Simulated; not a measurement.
# Density of states of amorphous SiO₀.₄₆N₁.₀₃ by PBEsol, PBE, r²SCAN and HSE06

Amorphous SiO₀.₄₆N₁.₀₃. The cell has 87 atoms. It was melted and quenched with a machine-learned potential, then relaxed with PBE. The same atoms were then run with PBEsol, PBE, r²SCAN and HSE06, each at the Γ point alone. Each curve has its zero at its own highest filled level.

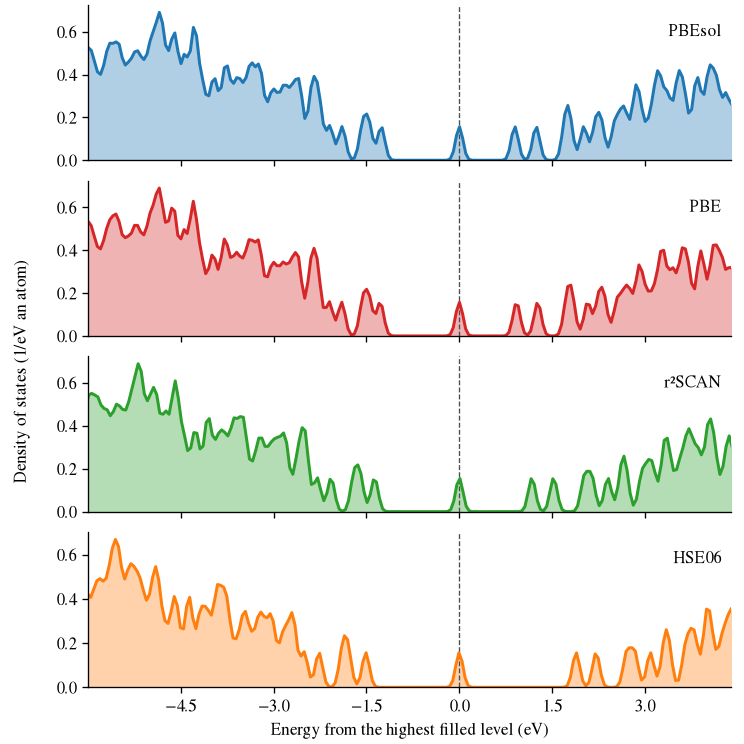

| functional | gap (eV) |
| --- | --- |
| PBEsol | 0.90 |
| PBE | 0.93 |
| r²SCAN | 1.17 |
| HSE06 | 1.89 |

From PBEsol to HSE06 the gap grows by 0.99 eV, from 0.90 to 1.89 eV.

Values given without a source come from calculations.

Measured cost of the runs behind these results (SCF and DOS, Si35N36O16, 87 atoms, k-mesh 1×1×1), all on 4 threads of Arm Neoverse V2, shared host:

| level | cutoff | wall time |
| --- | --- | --- |
| PBE | 420 eV | 15 s |
| HSE06 | 420 eV | 3.3 min |
| r2SCAN | 500 eV | 37 s |
| PBEsol | 420 eV | 14 s |
